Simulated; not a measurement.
# Run report: Th₄H₈S, molecular dynamics (part 2 of 3)

Th₄H₈S (slab, 13 atoms in the cell); DFT PBE, scalar-relativistic, plane waves, PAW, no spin polarisation; cutoff 420 eV, 2×2×1 k-mesh, Fermi–Dirac smearing of 0.1 eV. The structure derives from an entry of the Crystallography Open Database. The input holds or restrains some coordinates. It belongs to a series of runs on one base structure; here: dynamics from the start.

Geometry of the input (Å; fractional positions):
```
5.7983  0.0000  0.0000
-2.8991  5.8057  0.0000
0.0000  0.0000  17.3956
Th 0.0000  0.0000  0.0575
H  0.6835  0.9301  0.1406
H  0.2461  0.9300  0.1407
Th 0.2911  0.5824  0.1657
H  0.3699  0.3260  0.0755
H  0.9561  0.3254  0.0757
Th 0.6315  0.2634  0.1701
H  0.3109  0.2862  0.2365
H  0.9751  0.2859  0.2363
Th 0.9660  0.9317  0.2447
H  -0.0446  0.5834  0.2262
H  0.6282  0.5838  0.2259
S  0.4590  0.9175  0.2884
```

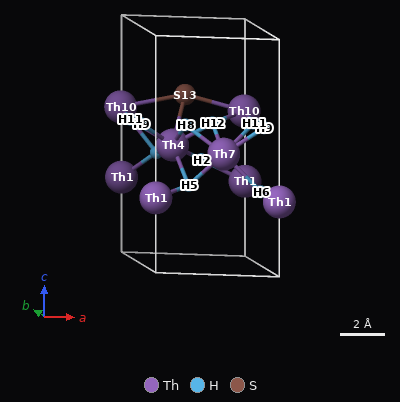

*The geometry at step 95 of the log (ball-and-stick view of the cell of the calculation, with the vacuum cut short, seen slightly off an axis; atoms are numbered from 1 in the order of the input).*

## Output, continued
```
md step    59: t =    29.50 fs  T =   320.8 K  F+E_penalty+E_count = -53967.34165989 eV  E_kin = 0.497569 eV  conserved = -53966.90092320 eV  (3 SCF iters)
md step    60: t =    30.00 fs  T =   320.6 K  F+E_penalty+E_count = -53967.33914718 eV  E_kin = 0.497279 eV  conserved = -53966.90093471 eV  (7 SCF iters)
md step    61: t =    30.50 fs  T =   320.2 K  F+E_penalty+E_count = -53967.33628397 eV  E_kin = 0.496678 eV  conserved = -53966.90094756 eV  (3 SCF iters)
md step    62: t =    31.00 fs  T =   319.5 K  F+E_penalty+E_count = -53967.33284762 eV  E_kin = 0.495543 eV  conserved = -53966.90096058 eV  (2 SCF iters)
md step    63: t =    31.50 fs  T =   318.2 K  F+E_penalty+E_count = -53967.32860989 eV  E_kin = 0.493643 eV  conserved = -53966.90097268 eV  (3 SCF iters)
md step    64: t =    32.00 fs  T =   316.4 K  F+E_penalty+E_count = -53967.32335406 eV  E_kin = 0.490758 eV  conserved = -53966.90098309 eV  (3 SCF iters)
md step    65: t =    32.50 fs  T =   313.8 K  F+E_penalty+E_count = -53967.31689311 eV  E_kin = 0.486696 eV  conserved = -53966.90099053 eV  (2 SCF iters)
md step    66: t =    33.00 fs  T =   310.3 K  F+E_penalty+E_count = -53967.30908694 eV  E_kin = 0.481313 eV  conserved = -53966.90099401 eV  (3 SCF iters)
md step    67: t =    33.50 fs  T =   305.9 K  F+E_penalty+E_count = -53967.29985780 eV  E_kin = 0.474523 eV  conserved = -53966.90099291 eV  (3 SCF iters)
md step    68: t =    34.00 fs  T =   300.6 K  F+E_penalty+E_count = -53967.28920289 eV  E_kin = 0.466318 eV  conserved = -53966.90098655 eV  (2 SCF iters)
md step    69: t =    34.50 fs  T =   294.5 K  F+E_penalty+E_count = -53967.27720291 eV  E_kin = 0.456769 eV  conserved = -53966.90097475 eV  (3 SCF iters)
md step    70: t =    35.00 fs  T =   287.6 K  F+E_penalty+E_count = -53967.26402542 eV  E_kin = 0.446037 eV  conserved = -53966.90095763 eV  (7 SCF iters)
md step    71: t =    35.50 fs  T =   280.0 K  F+E_penalty+E_count = -53967.24992279 eV  E_kin = 0.434367 eV  conserved = -53966.90093566 eV  (3 SCF iters)
md step    72: t =    36.00 fs  T =   272.1 K  F+E_penalty+E_count = -53967.23522405 eV  E_kin = 0.422082 eV  conserved = -53966.90090982 eV  (2 SCF iters)
md step    73: t =    36.50 fs  T =   264.0 K  F+E_penalty+E_count = -53967.22032068 eV  E_kin = 0.409567 eV  conserved = -53966.90088130 eV  (3 SCF iters)
md step    74: t =    37.00 fs  T =   256.1 K  F+E_penalty+E_count = -53967.20564744 eV  E_kin = 0.397255 eV  conserved = -53966.90085178 eV  (3 SCF iters)
md step    75: t =    37.50 fs  T =   248.6 K  F+E_penalty+E_count = -53967.19165920 eV  E_kin = 0.385600 eV  conserved = -53966.90082278 eV  (2 SCF iters)
md step    76: t =    38.00 fs  T =   241.8 K  F+E_penalty+E_count = -53967.17880558 eV  E_kin = 0.375052 eV  conserved = -53966.90079593 eV  (3 SCF iters)
md step    77: t =    38.50 fs  T =   236.0 K  F+E_penalty+E_count = -53967.16750554 eV  E_kin = 0.366037 eV  conserved = -53966.90077268 eV  (3 SCF iters)
md step    78: t =    39.00 fs  T =   231.4 K  F+E_penalty+E_count = -53967.15812410 eV  E_kin = 0.358926 eV  conserved = -53966.90075412 eV  (2 SCF iters)
md step    79: t =    39.50 fs  T =   228.2 K  F+E_penalty+E_count = -53967.15095296 eV  E_kin = 0.354022 eV  conserved = -53966.90074123 eV  (3 SCF iters)
md step    80: t =    40.00 fs  T =   226.6 K  F+E_penalty+E_count = -53967.14619659 eV  E_kin = 0.351543 eV  conserved = -53966.90073434 eV  (6 SCF iters)
md step    81: t =    40.50 fs  T =   226.7 K  F+E_penalty+E_count = -53967.14396441 eV  E_kin = 0.351612 eV  conserved = -53966.90073357 eV  (3 SCF iters)
md step    82: t =    41.00 fs  T =   228.4 K  F+E_penalty+E_count = -53967.14426925 eV  E_kin = 0.354259 eV  conserved = -53966.90073863 eV  (3 SCF iters)
md step    83: t =    41.50 fs  T =   231.7 K  F+E_penalty+E_count = -53967.14703135 eV  E_kin = 0.359422 eV  conserved = -53966.90074874 eV  (3 SCF iters)
md step    84: t =    42.00 fs  T =   236.6 K  F+E_penalty+E_count = -53967.15208714 eV  E_kin = 0.366954 eV  conserved = -53966.90076326 eV  (3 SCF iters)
md step    85: t =    42.50 fs  T =   242.8 K  F+E_penalty+E_count = -53967.15920117 eV  E_kin = 0.376635 eV  conserved = -53966.90078129 eV  (2 SCF iters)
md step    86: t =    43.00 fs  T =   250.3 K  F+E_penalty+E_count = -53967.16808028 eV  E_kin = 0.388188 eV  conserved = -53966.90080178 eV  (3 SCF iters)
md step    87: t =    43.50 fs  T =   258.7 K  F+E_penalty+E_count = -53967.17838858 eV  E_kin = 0.401289 eV  conserved = -53966.90082381 eV  (3 SCF iters)
md step    88: t =    44.00 fs  T =   267.9 K  F+E_penalty+E_count = -53967.18976275 eV  E_kin = 0.415586 eV  conserved = -53966.90084631 eV  (2 SCF iters)
md step    89: t =    44.50 fs  T =   277.7 K  F+E_penalty+E_count = -53967.20182687 eV  E_kin = 0.430711 eV  conserved = -53966.90086855 eV  (3 SCF iters)
md step    90: t =    45.00 fs  T =   287.7 K  F+E_penalty+E_count = -53967.21420620 eV  E_kin = 0.446292 eV  conserved = -53966.90088981 eV  (7 SCF iters)
md step    91: t =    45.50 fs  T =   297.8 K  F+E_penalty+E_count = -53967.22653990 eV  E_kin = 0.461972 eV  conserved = -53966.90090930 eV  (3 SCF iters)
md step    92: t =    46.00 fs  T =   307.8 K  F+E_penalty+E_count = -53967.23849246 eV  E_kin = 0.477411 eV  conserved = -53966.90092653 eV  (2 SCF iters)
md step    93: t =    46.50 fs  T =   317.4 K  F+E_penalty+E_count = -53967.24976303 eV  E_kin = 0.492307 eV  conserved = -53966.90094098 eV  (3 SCF iters)
md step    94: t =    47.00 fs  T =   326.5 K  F+E_penalty+E_count = -53967.26009301 eV  E_kin = 0.506391 eV  conserved = -53966.90095249 eV  (3 SCF iters)
md step    95: t =    47.50 fs  T =   334.9 K  F+E_penalty+E_count = -53967.26927103 eV  E_kin = 0.519444 eV  conserved = -53966.90096105 eV  (3 SCF iters)
md step    96: t =    48.00 fs  T =   342.5 K  F+E_penalty+E_count = -53967.27713528 eV  E_kin = 0.531293 eV  conserved = -53966.90096664 eV  (3 SCF iters)
md step    97: t =    48.50 fs  T =   349.3 K  F+E_penalty+E_count = -53967.28357290 eV  E_kin = 0.541811 eV  conserved = -53966.90096955 eV  (2 SCF iters)
md step    98: t =    49.00 fs  T =   355.2 K  F+E_penalty+E_count = -53967.28851690 eV  E_kin = 0.550917 eV  conserved = -53966.90097006 eV  (3 SCF iters)
md step    99: t =    49.50 fs  T =   360.1 K  F+E_penalty+E_count = -53967.29194058 eV  E_kin = 0.558571 eV  conserved = -53966.90096849 eV  (3 SCF iters)
md step   100: t =    50.00 fs  T =   364.1 K  F+E_penalty+E_count = -53967.29385068 eV  E_kin = 0.564764 eV  conserved = -53966.90096552 eV  (7 SCF iters)
md step   101: t =    50.50 fs  T =   367.2 K  F+E_penalty+E_count = -53967.29428009 eV  E_kin = 0.569514 eV  conserved = -53966.90096176 eV  (3 SCF iters)
md step   102: t =    51.00 fs  T =   369.3 K  F+E_penalty+E_count = -53967.29328140 eV  E_kin = 0.572861 eV  conserved = -53966.90095730 eV  (2 SCF iters)
md step   103: t =    51.50 fs  T =   370.6 K  F+E_penalty+E_count = -53967.29092226 eV  E_kin = 0.574858 eV  conserved = -53966.90095233 eV  (4 SCF iters)
md step   104: t =    52.00 fs  T =   371.1 K  F+E_penalty+E_count = -53967.28728350 eV  E_kin = 0.575573 eV  conserved = -53966.90094707 eV  (3 SCF iters)
md step   105: t =    52.50 fs  T =   370.8 K  F+E_penalty+E_count = -53967.28246041 eV  E_kin = 0.575092 eV  conserved = -53966.90094105 eV  (3 SCF iters)
md step   106: t =    53.00 fs  T =   369.7 K  F+E_penalty+E_count = -53967.27656651 eV  E_kin = 0.573517 eV  conserved = -53966.90093370 eV  (3 SCF iters)
md step   107: t =    53.50 fs  T =   368.1 K  F+E_penalty+E_count = -53967.26973867 eV  E_kin = 0.570976 eV  conserved = -53966.90092462 eV  (3 SCF iters)
md step   108: t =    54.00 fs  T =   365.9 K  F+E_penalty+E_count = -53967.26214201 eV  E_kin = 0.567626 eV  conserved = -53966.90091349 eV  (2 SCF iters)
md step   109: t =    54.50 fs  T =   363.4 K  F+E_penalty+E_count = -53967.25397234 eV  E_kin = 0.563658 eV  conserved = -53966.90090047 eV  (3 SCF iters)
md step   110: t =    55.00 fs  T =   360.6 K  F+E_penalty+E_count = -53967.24545425 eV  E_kin = 0.559289 eV  conserved = -53966.90088625 eV  (7 SCF iters)
md step   111: t =    55.50 fs  T =   357.7 K  F+E_penalty+E_count = -53967.23683334 eV  E_kin = 0.554762 eV  conserved = -53966.90087181 eV  (3 SCF iters)
md step   112: t =    56.00 fs  T =   354.8 K  F+E_penalty+E_count = -53967.22836248 eV  E_kin = 0.550328 eV  conserved = -53966.90085800 eV  (3 SCF iters)
md step   113: t =    56.50 fs  T =   352.2 K  F+E_penalty+E_count = -53967.22028281 eV  E_kin = 0.546227 eV  conserved = -53966.90084591 eV  (3 SCF iters)
md step   114: t =    57.00 fs  T =   349.9 K  F+E_penalty+E_count = -53967.21280210 eV  E_kin = 0.542669 eV  conserved = -53966.90083740 eV  (3 SCF iters)
md step   115: t =    57.50 fs  T =   348.0 K  F+E_penalty+E_count = -53967.20607342 eV  E_kin = 0.539808 eV  conserved = -53966.90083390 eV  (3 SCF iters)
md step   116: t =    58.00 fs  T =   346.7 K  F+E_penalty+E_count = -53967.20017849 eV  E_kin = 0.537730 eV  conserved = -53966.90083580 eV  (3 SCF iters)
md step   117: t =    58.50 fs  T =   345.8 K  F+E_penalty+E_count = -53967.19511869 eV  E_kin = 0.536442 eV  conserved = -53966.90084251 eV  (3 SCF iters)
md step   118: t =    59.00 fs  T =   345.5 K  F+E_penalty+E_count = -53967.19081673 eV  E_kin = 0.535872 eV  conserved = -53966.90085312 eV  (3 SCF iters)
md step   119: t =    59.50 fs  T =   345.5 K  F+E_penalty+E_count = -53967.18712939 eV  E_kin = 0.535882 eV  conserved = -53966.90086630 eV  (2 SCF iters)
md step   120: t =    60.00 fs  T =   345.7 K  F+E_penalty+E_count = -53967.18387055 eV  E_kin = 0.536288 eV  conserved = -53966.90088050 eV  (7 SCF iters)
md step   121: t =    60.50 fs  T =   346.1 K  F+E_penalty+E_count = -53967.18084174 eV  E_kin = 0.536896 eV  conserved = -53966.90089336 eV  (4 SCF iters)
md step   122: t =    61.00 fs  T =   346.5 K  F+E_penalty+E_count = -53967.17786590 eV  E_kin = 0.537532 eV  conserved = -53966.90090209 eV  (3 SCF iters)
md step   123: t =    61.50 fs  T =   346.9 K  F+E_penalty+E_count = -53967.17481972 eV  E_kin = 0.538071 eV  conserved = -53966.90090533 eV  (3 SCF iters)
md step   124: t =    62.00 fs  T =   347.1 K  F+E_penalty+E_count = -53967.17166000 eV  E_kin = 0.538469 eV  conserved = -53966.90090257 eV  (3 SCF iters)
md step   125: t =    62.50 fs  T =   347.3 K  F+E_penalty+
md step   188: t =    94.00 fs  T =   333.2 K  F+E_penalty+E_count = -53966.99166690 eV  E_kin = 0.516835 eV  conserved = -53966.90072487 eV  (3 SCF iters)
SCF 190 converged in 3 iterations: F = -53966.995463 eV  dr2 = 3.93e-9
md step   189: t =    94.50 fs  T =   337.0 K  F+E_penalty+E_count = -53966.99546299 eV  E_kin = 0.522787 eV  conserved = -53966.90071239 eV  (3 SCF iters)
iter 1 solved again at ethr=6.08e-6 eV; its pass at ethr=3.10e-3 eV (dr2=3.77e-3 eV) is discarded
SCF iter   1: F=—  HF=-53967.001082 eV  |F-HF|=—  |Δ(HF+E_count)|=         —  Δρ=8.00e-4  dr2=4.26e-3  ethr=6.08e-6  ⟨swp⟩=2.8  Hψ=963  notcnv=0
preconditioner: auto → LDOS  [metal: Δε(μ)=0.171 eV  Ē_g=4.934 eV  σ=0.100 eV  W_gap=0.40  n_scr=56 (ndim 8)  ℏωp=8.4 eV  f_vac=0.576  D(μ)=6.93/eV (n_scr^D=38)  β→1.0]
SCF iter   2: F=—  HF=-53967.000200 eV  |F-HF|=—  |Δ(HF+E_count)|=   8.81e-4  Δρ=2.11e-4  dr2=5.18e-4  ethr=6.08e-6  ⟨swp⟩=2.0  Hψ=234  notcnv=0
SCF iter   3: F=—  HF=-53967.000243 eV  |F-HF|=—  |Δ(HF+E_count)|=   4.27e-5  Δρ=1.32e-4  dr2=2.63e-4  ethr=8.36e-7  ⟨swp⟩=2.0  Hψ=300  notcnv=0
SCF iter   4: F=—  HF=-53967.000208 eV  |F-HF|=—  |Δ(HF+E_count)|=   3.54e-5  Δρ=5.11e-5  dr2=3.84e-5  ethr=4.25e-7  ⟨swp⟩=2.5  Hψ=313  notcnv=0
SCF iter   5: F=—  HF=-53967.000247 eV  |F-HF|=—  |Δ(HF+E_count)|=   3.92e-5  Δρ=1.70e-5  dr2=4.27e-6  ethr=6.20e-8  ⟨swp⟩=3.0  Hψ=326  notcnv=0
SCF iter   6: F=—  HF=-53967.000209 eV  |F-HF|=—  |Δ(HF+E_count)|=   3.74e-5  Δρ=4.83e-6  dr2=3.45e-7  ethr=6.88e-9  ⟨swp⟩=2.0  Hψ=306  notcnv=0
SCF iter   7: F=—  HF=-53967.000209 eV  |F-HF|=—  |Δ(HF+E_count)|=   1.53e-8  Δρ=1.96e-6  dr2=5.82e-8  ethr=5.56e-10  ⟨swp⟩=3.5  Hψ=340  notcnv=0
SCF iter   8: F=-53967.000209 eV  HF=-53967.000209 eV  |F-HF|=1.28e-9  |Δ(HF+E_count)|=   1.25e-8  Δρ=5.52e-7  dr2=2.97e-9  ethr=2.10e-11  ⟨swp⟩=6.2  Hψ=705  notcnv=0
SCF 191 converged in 8 iterations: F = -53967.000209 eV  dr2 = 2.97e-9
md step   190: t =    95.00 fs  T =   341.5 K  F+E_penalty+E_count = -53967.00020949 eV  E_kin = 0.529714 eV  conserved = -53966.90070011 eV  (8 SCF iters)
```

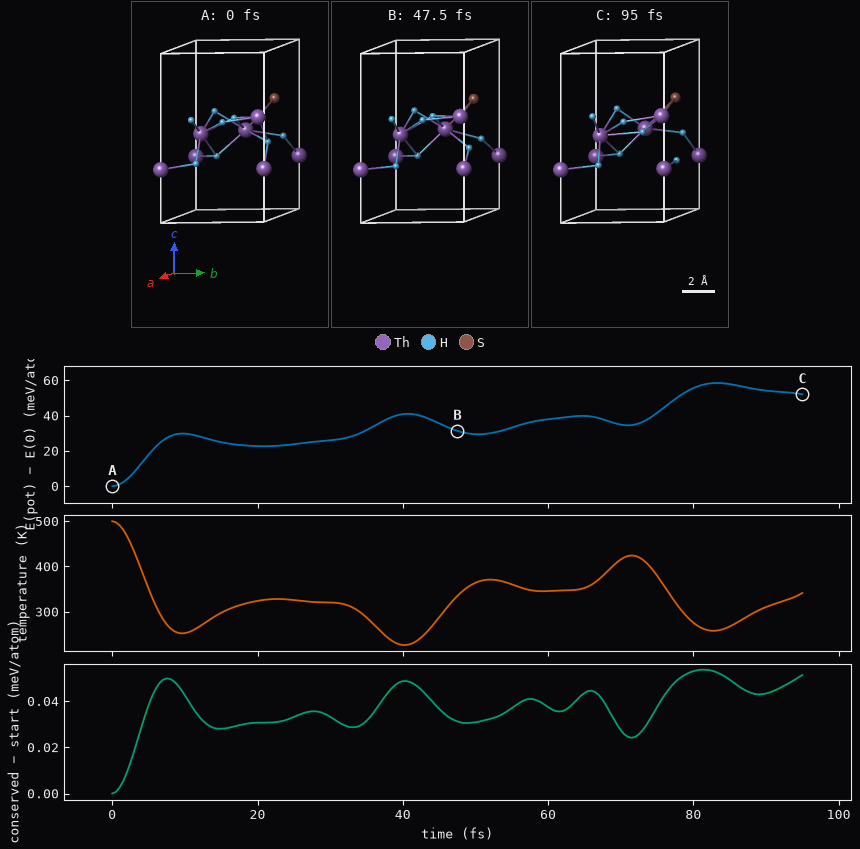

*Frames of the molecular dynamics (ball-and-stick, simulation cell, with the vacuum cut short, seen slightly off an axis) above the curves, on which the letters mark them.*

The trajectory kept here has 191 frames over 95 fs. The temperature starts at 500 K, ranges from 227 to 500 K and averages 341 K over the second half. The potential energy ends 52.1 meV/atom above its first value. The conserved quantity stays within 0.054 meV/atom. With the common drift removed, the root-mean-square displacement is 0.57 Å, and H2 has moved furthest (1.57 Å).

```
SCF converged after 8 iterations
Free energy (F): -53967.000209 eV
Harris-Foulkes:  -53967.000209 eV  (|F-HF|=1.28e-9)
Internal energy: -53966.771684 eV  (E = F + TS)
E sigma→0 (E₀):  -53966.885947 eV
Entropy (-TS):   -0.228525 eV (-17.579 meV/atom)
Fermi energy:    1.783981 eV
--- Per-component energies (eV) ---
  E_band       = -765.969073
  E_kinetic    = 1112.097171
  E_local      = -17302.562584  (includes V_loc(G=0)·N_el)
  E_nonlocal   = 675.059201
  E_hartree    = 7915.686891
  E_xc         = -1720.527867
  E_vxc        = -885.296918  (∫ρ·V_xc dr)
  E_paw        = -48799.576483  (= ΣΔE_a)
  E_vpaw       = -196.630707  (= ΣTr[D̂ρ^β])
  E_aug_tail   = -0.009427  (compensation charges beyond the density's cutoff)
  E_ewald      = 4153.061413
  E_smearing   = -0.228525  (= −TS)
  E_closure    = 0.000000  (closes the sum)
  Σ components = -53967.000209   (vs F -53967.000209, Δ=0.00e0)
--- Forces (eV/Å), atoms counted from 1 ---
  atom   1  Th    -0.57179911     0.57457653     1.05668057
  atom   2  H      0.17612037    -0.17156840     0.07877150
  atom   3  H      0.12714865     0.14702064    -0.22775403
  atom   4  Th    -0.72146199     0.39191344    -0.22330029
  atom   5  H      0.37244738    -0.43544411    -0.50868590
  atom   6  H     -0.01240684    -0.24849194     0.13124842
  atom   7  Th     0.94379507     0.68304827     0.15759024
  atom   8  H     -0.03490431    -0.00297154     0.10252665
  atom   9  H     -0.60331943     0.32832918    -0.32682480
  atom  10  Th     0.46274614    -1.19346720     0.34500446
  atom  11  H     -0.51932764     0.06161315     0.10628101
  atom  12  H      0.23609794    -0.25958259    -0.31408194
  atom  13  S      0.14485003     0.12502150    -0.37747196
  max |Σ_I F_I| component: 1.61e-5 eV/Å
--- MD trajectory: 190 steps, t = 0.0 → 95.0 fs ---
  final state: T = 341.5 K   F+E_penalty+E_count = -53967.00020949 eV   E_kin = 0.529714 eV
  conserved energy: peak-to-peak 6.970e-4 eV (5.361e-5 eV/atom) over 95.0 fs
```

## Trajectory as extended XYZ (Å, eV, eV/Å), 15 of the 191 frames kept, from step=0 to step=190
```
13
Lattice="5.7983 0.0000 0.0000 -2.8991 5.8057 0.0000 0.0000 0.0000 17.3956" Properties=species:S:1:pos:R:3:forces:R:3 step=0 time_fs=0.0 energy=-53967.67693 temperature=500.0
Th    0.0000    0.0000    1.0000    0.0043  -0.0060  -0.0076
H     1.2666    5.4001    2.4451    0.0110   0.0074   0.0058
H    -1.2694    5.3991    2.4473   -0.0055   0.0086   0.0047
Th   -0.0004    3.3813    2.8827   -0.0018   0.0437  -0.0233
H     1.1997    1.8928    1.3137   -0.0034  -0.0232   0.0157
H     4.6002    1.8889    1.3169   -0.0044  -0.0149   0.0149
Th    2.8980    1.5290    2.9585    0.0044  -0.0295  -0.0259
H     0.9727    1.6618    4.1147   -0.0104   0.0096   0.0010
H     4.8251    1.6598    4.1100    0.0125   0.0084   0.0025
Th    2.8999    5.4091    4.2558   -0.0033   0.0123  -0.0329
H    -1.9496    3.3869    3.9343    0.0057  -0.0019   0.0037
H     1.9498    3.3894    3.9294   -0.0053  -0.0044   0.0062
S     0.0016    5.3268    5.0169   -0.0037  -0.0099   0.0352
13
Lattice="5.7983 0.0000 0.0000 -2.8991 5.8057 0.0000 0.0000 0.0000 17.3956" Properties=species:S:1:pos:R:3:forces:R:3 step=14 time_fs=7.0 energy=-53967.33926 temperature=283.4
Th    0.0000    0.0000    1.0000    0.1324   0.1295  -0.0695
H     1.4008    5.4260    2.5190   -0.3767  -0.0593  -0.0387
H    -1.3337    5.3679    2.5187    0.1662   0.0131  -0.1662
Th    0.0029    3.3795    2.8931    0.7007   0.0625   0.2685
H     1.2779    1.8123    1.1703    0.0334   0.2108   0.2613
H     4.7549    2.0311    1.3411   -0.4077  -0.4006  -0.1371
Th    2.8917    1.5215    2.9509   -0.0718  -0.3417  -0.1830
H     1.0293    1.7272    4.3589   -0.0253  -0.0123  -0.3808
H     4.7960    1.5395    4.1593   -0.1326   0.7331  -0.1453
Th    2.9006    5.4316    4.2625    0.3705  -0.2248   0.2332
H    -2.0536    3.4534    3.6538    0.4317  -0.0382   0.2187
H     2.1101    3.3630    3.8917   -0.6653   0.1653  -0.0012
S     0.0445    5.3354    5.0046   -0.1555  -0.2374   0.1401
```

Timing: the PBE dynamics run behind this (13 atoms in its input) took 12 min (wall time) on one thread of Arm Neoverse V2, with a peak memory of 0.74 GiB. Launch command: `dft run input.yaml --threads 1 --pin off --max-ram 3072MiB --backend cpu --events-out ev --progress --plain --runs-dir out`. The host was shared with other jobs. The program was a development build.
